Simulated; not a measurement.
# Two runs on C₉H₁₂MoO₃

System: C₉H₁₂MoO₃ (fac-Mo(C2H4)3(CO)3), multiplicity 3.
Method of run A: UKS PBE-D4/def2-SVP.

The geometry: PBE-D4/def2-SVP start. Text and figures count atoms from 1; the logs count them from 0 in places.

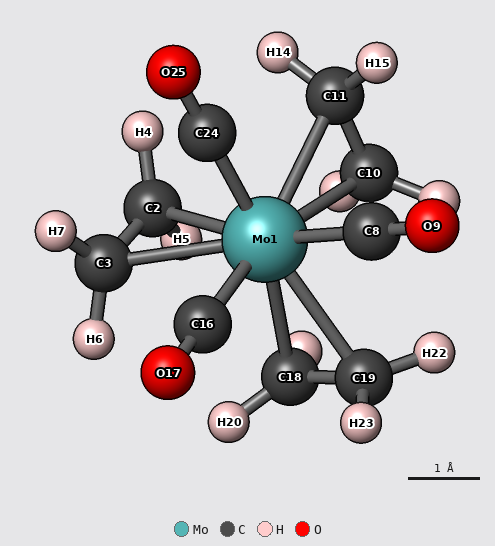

Figure 1. The input geometry (ball-and-stick view, seen at a tilt; atoms are numbered from 1 in the order of the input). Sticks mark near contacts. Bond lengths as drawn: C–C 1.39 Å, C–H 1.10 Å, C–Mo 1.99 to 2.47 Å and C–O 1.17 Å.

Input file, run A:
```yaml
crystal:
  periodic: [false, false, false]
  atoms:
    - {symbol: Mo, position_ang: [-0.291806, -0.302138, -0.297201]}
    - {symbol: C, position_ang: [0.268164, -0.415229, 2.049829]}
    - {symbol: C, position_ang: [-1.119421, -0.491409, 2.020788]}
    - {symbol: H, position_ang: [0.867376, -1.330245, 2.174443]}
    - {symbol: H, position_ang: [0.770316, 0.530880, 2.302057]}
    - {symbol: H, position_ang: [-1.743906, 0.390774, 2.228408]}
    - {symbol: H, position_ang: [-1.634494, -1.461130, 2.100361]}
    - {symbol: C, position_ang: [-0.252471, -0.429938, -2.278835]}
    - {symbol: O, position_ang: [-0.255532, -0.544475, -3.439991]}
    - {symbol: C, position_ang: [2.044902, 0.295959, -0.421000]}
    - {symbol: C, position_ang: [2.039871, -1.093104, -0.471698]}
    - {symbol: H, position_ang: [2.159341, 0.880524, -1.346791]}
    - {symbol: H, position_ang: [2.287863, 0.819756, 0.515754]}
    - {symbol: H, position_ang: [2.257723, -1.697600, 0.421858]}
    - {symbol: H, position_ang: [2.128551, -1.624407, -1.431820]}
    - {symbol: C, position_ang: [-2.273793, -0.298022, -0.425808]}
    - {symbol: O, position_ang: [-3.434684, -0.321905, -0.540553]}
    - {symbol: C, position_ang: [-0.454017, 2.042055, 0.261490]}
    - {symbol: C, position_ang: [-0.506791, 2.012638, -1.127160]}
    - {symbol: H, position_ang: [-1.380724, 2.150341, 0.845712]}
    - {symbol: H, position_ang: [0.479338, 2.309601, 0.779295]}
    - {symbol: H, position_ang: [0.381988, 2.235398, -1.736891]}
    - {symbol: H, position_ang: [-1.469117, 2.075903, -1.658095]}
    - {symbol: C, position_ang: [-0.386837, -2.285658, -0.259790]}
    - {symbol: O, position_ang: [-0.481839, -3.448568, -0.264383]}
basis:
  gaussian: {orbitals: def2-SVP}
magnetization: {spin_polarized: true, initial_magnetization: 2}
hamiltonian: {xc: pbe, dispersion: d4}
scf: {lower_state_search: "off"}
output: {orbitals: {seedname: orbitals}}
relax: {f_tol: 0.03, max_steps: 70}
```

Launched with:
```bash
dft run in.yaml --threads 4 --pin off --events-out ev --progress --plain --max-ram 9574MiB
```

Hardware: 4 threads of Intel Xeon @ 2.50GHz, 180 GiB of memory available, shared host.

Output, shortened to warnings, some set-up lines, iterations and results (run A):
```
[...]
mean field evaluation 1: about -17470.1683 eV, gradient 6.8e1 eV
mean field evaluation 2: about -17380.4668 eV, gradient 1.4e2 eV
mean field evaluation 4: about -17492.4950 eV, gradient 1.6e1 eV
mean field evaluation 8: about -17493.5402 eV, gradient 7.9e0 eV
mean field evaluation 16: about -17493.9234 eV, gradient 2.6e-1 eV
[... 7 lines ...]
mean field evaluation 96: about -17494.2958 eV, gradient 2.4e-1 eV
relax step   6: F+E_penalty+E_count = -17495.22161354 eV  Δ(F+E_penalty+E_count) = -1.218e-2 eV  max|allowed force component| = 1.814e-1 eV/Å  Δτ_max = 0.0280 Å  (26 SCF …
relax step   7: F+E_penalty+E_count = -17495.23028101 eV  Δ(F+E_penalty+E_count) = -8.667e-3 eV  max|allowed force component| = 7.979e-2 eV/Å  Δτ_max = 0.0576 Å  (27 SCF …
relax step   8: F+E_penalty+E_count = -17495.23113225 eV  Δ(F+E_penalty+E_count) = -8.512e-4 eV  max|allowed force component| = 3.235e-2 eV/Å  Δτ_max = 0.0199 Å  (25 SCF …
relax step   9: F+E_penalty+E_count = -17495.23152204 eV  Δ(F+E_penalty+E_count) = -3.898e-4 eV  max|allowed force component| = 2.811e-2 eV/Å  Δτ_max = 0.0101 Å  (27 SCF …
Total energy: -17495.23160164 eV, -642.9379026664 hartree
Atom 0 at    -0.244680    -0.253881    -0.251838 Å, force     0.014216     0.028113     0.000818 eV/Å
Atom 1 at     0.211359    -0.681223     2.020997 Å, force    -0.003909    -0.005233    -0.004501 eV/Å
Atom 2 at    -1.186386    -0.492065     2.083691 Å, force     0.006743    -0.021806     0.007734 eV/Å
Atom 3 at     0.652768    -1.669215     2.223588 Å, force    -0.001175    -0.004238     0.007253 eV/Å
Atom 4 at     0.883931     0.168883     2.236452 Å, force     0.005159     0.010293    -0.002188 eV/Å
Atom 5 at    -1.617010     0.481029     2.361983 Å, force    -0.004289     0.014102    -0.003571 eV/Å
Atom 6 at    -1.854271    -1.361609     2.180731 Å, force    -0.001863    -0.005611     0.001118 eV/Å
Atom 7 at    -0.129223    -0.246271    -2.264081 Å, force    -0.013675    -0.004573    -0.009673 eV/Å
Atom 8 at    -0.050707    -0.276411    -3.428876 Å, force     0.008245     0.001320     0.006229 eV/Å
Atom 9 at     2.017182     0.237978    -0.689513 Å, force    -0.000625    -0.015260     0.002830 eV/Å
Atom 10 at     2.102505    -1.154659    -0.474211 Å, force     0.004220     0.012929    -0.007775 eV/Å
Atom 11 at     2.214163     0.664359    -1.685186 Å, force     0.001329    -0.000792    -0.006627 eV/Å
Atom 12 at     2.219346     0.929716     0.148413 Å, force    -0.002682     0.005609     0.010585 eV/Å
Atom 13 at     2.385764    -1.562296     0.507349 Å, force     0.002562    -0.002630     0.012462 eV/Å
Atom 14 at     2.214544    -1.836595    -1.330854 Å, force    -0.004088    -0.004665    -0.007582 eV/Å
Atom 15 at    -2.259627    -0.170790    -0.243172 Å, force    -0.012205    -0.009755    -0.000724 eV/Å
Atom 16 at    -3.425553    -0.113385    -0.273967 Å, force     0.008109     0.006237    -0.000202 eV/Å
Atom 17 at    -0.717104     2.008174     0.205239 Å, force     0.000614    -0.001765    -0.010332 eV/Å
Atom 18 at    -0.506365     2.071381    -1.189318 Å, force    -0.014716     0.001673     0.008709 eV/Å
Atom 19 at    -1.715335     2.194780     0.630322 Å, force    -0.005524     0.003262    -0.000813 eV/Å
Atom 20 at     0.118442     2.237628     0.891223 Å, force     0.010260    -0.002799     0.005924 eV/Å
Atom 21 at     0.468638     2.366049    -1.604475 Å, force     0.013071     0.001537    -0.003604 eV/Å
Atom 22 at    -1.366479     2.156242    -1.870848 Å, force    -0.006939    -0.000810    -0.003345 eV/Å
Atom 23 at    -0.202749    -2.266344    -0.130775 Å, force    -0.003987    -0.011603    -0.007834 eV/Å
Atom 24 at    -0.213151    -3.431473    -0.052896 Å, force     0.001151     0.006464     0.005109 eV/Å
Dipole moment:     0.343096     0.356295     0.347482 e Å
[...]
```

For run B the input was changed thus:
```diff
-magnetization: {spin_polarized: true, initial_magnetization: 2}
+total_charge: 1
+magnetization: {spin_polarized: true, initial_magnetization: 1}
```

What does this change do to the results?

The total energies belong to different systems, so their difference says nothing on which is more stable or more accurate. The HOMO goes from −2.62 to −10.18 eV. The LUMO goes from −4.68 to −9.34 eV. Where the LUMO lies below the HOMO, the two belong to different spins, or the levels aren't filled from the bottom.

Output, shortened to warnings, some set-up lines, iterations and results (run B):
```
[...]
mean field evaluation 1: about -17465.7944 eV, gradient 6.8e1 eV
mean field evaluation 2: about -17409.3484 eV, gradient 1.2e2 eV
mean field evaluation 4: about -17486.3471 eV, gradient 2.7e1 eV
mean field evaluation 8: about -17489.4985 eV, gradient 7.3e-1 eV
mean field evaluation 16: about -17489.3850 eV, gradient 1.4e-2 eV
[... 5 lines ...]
mean field evaluation 64: about -17489.7325 eV, gradient 2.6e-6 eV
relax step   5: F+E_penalty+E_count = -17490.60095353 eV  Δ(F+E_penalty+E_count) = -2.544e-2 eV  max|allowed force component| = 3.137e-1 eV/Å  Δτ_max = 0.1337 Å  (22 SCF …
relax step   6: F+E_penalty+E_count = -17490.59073194 eV  Δ(F+E_penalty+E_count) = +1.022e-2 eV  max|allowed force component| = 5.654e-1 eV/Å  Δτ_max = 0.0605 Å  (25 SCF …
relax step   7: F+E_penalty+E_count = -17490.62436773 eV  Δ(F+E_penalty+E_count) = -2.341e-2 eV  max|allowed force component| = 7.783e-2 eV/Å  Δτ_max = 0.0288 Å  (25 SCF …
relax step   8: F+E_penalty+E_count = -17490.62815211 eV  Δ(F+E_penalty+E_count) = -3.784e-3 eV  max|allowed force component| = 2.150e-2 eV/Å  Δτ_max = 0.0541 Å  (24 SCF …
Total energy: -17490.62822691 eV, -642.7687317655 hartree
Atom 0 at    -0.258788    -0.267907    -0.263385 Å, force     0.000748     0.002931     0.004213 eV/Å
Atom 1 at     0.280420    -0.700462     2.048364 Å, force    -0.019666     0.003551     0.014959 eV/Å
Atom 2 at    -1.074386    -0.408339     2.095482 Å, force    -0.006914    -0.011329    -0.004402 eV/Å
Atom 3 at     0.638637    -1.734108     2.177780 Å, force    -0.008493     0.013390    -0.003810 eV/Å
Atom 4 at     1.031168     0.092289     2.223586 Å, force    -0.007895    -0.016829    -0.006691 eV/Å
Atom 5 at    -1.440350     0.599117     2.341189 Å, force     0.003799    -0.013949     0.012009 eV/Å
Atom 6 at    -1.813582    -1.222309     2.175974 Å, force     0.016001     0.017434     0.015902 eV/Å
Atom 7 at    -0.232377    -0.369432    -2.290799 Å, force    -0.006785    -0.012727     0.008200 eV/Å
Atom 8 at    -0.221460    -0.472280    -3.439047 Å, force     0.000846     0.011500    -0.002558 eV/Å
Atom 9 at     2.043212     0.303499    -0.705433 Å, force     0.015378    -0.020457     0.004025 eV/Å
Atom 10 at     2.113583    -1.045255    -0.390915 Å, force    -0.004945    -0.007541    -0.010300 eV/Å
Atom 11 at     2.166454     0.646715    -1.744885 Å, force    -0.003414    -0.008060     0.012836 eV/Å
Atom 12 at     2.205528     1.070140     0.074714 Å, force    -0.006381    -0.007530    -0.016012 eV/Å
Atom 13 at     2.365734    -1.390128     0.622360 Å, force     0.012400     0.003543    -0.012976 eV/Å
Atom 14 at     2.206558    -1.796396    -1.192490 Å, force     0.015963     0.016204     0.016504 eV/Å
Atom 15 at    -2.286418    -0.277277    -0.364941 Å, force     0.010143    -0.007433    -0.013089 eV/Å
Atom 16 at    -3.434660    -0.287409    -0.467849 Å, force    -0.003129     0.001344     0.011886 eV/Å
Atom 17 at    -0.739545     2.035836     0.268796 Å, force     0.003882     0.016004    -0.021501 eV/Å
Atom 18 at    -0.425787     2.088544    -1.080961 Å, force    -0.010263    -0.004779    -0.007072 eV/Å
Atom 19 at    -1.781044     2.147813     0.609730 Å, force     0.013502    -0.003653    -0.008025 eV/Å
Atom 20 at     0.037488     2.224001     1.032714 Å, force    -0.016552    -0.006725    -0.008093 eV/Å
Atom 21 at     0.583282     2.351462    -1.430153 Å, force    -0.014053     0.012002     0.003634 eV/Å
Atom 22 at    -1.228624     2.155309    -1.833564 Å, force     0.016637     0.016543     0.016424 eV/Å
Atom 23 at    -0.325958    -2.296784    -0.237970 Å, force    -0.012209     0.009311    -0.007388 eV/Å
Atom 24 at    -0.409085    -3.446637    -0.228318 Å, force     0.011400    -0.002746     0.001323 eV/Å
Dipole moment:     0.424522     0.439490     0.432062 e Å
[...]
```

The two runs side by side:

| quantity | run A | run B |
| --- | --- | --- |
| outcome | converged | converged |
| total energy (hartree) | −642.937903 | −642.768732 |
| HOMO (eV) | −2.62 | −10.18 |
| LUMO (eV) | −4.68 | −9.34 |
| dipole moment (D) | 2.90 | – |
| ⟨S²⟩ | 2.003 | 0.753 |
| largest force (eV/Å) | 0.032 | 0.029 |
| basis functions | 259 | 259 |
| wall time (shared host) | 5 min | 5.2 min |
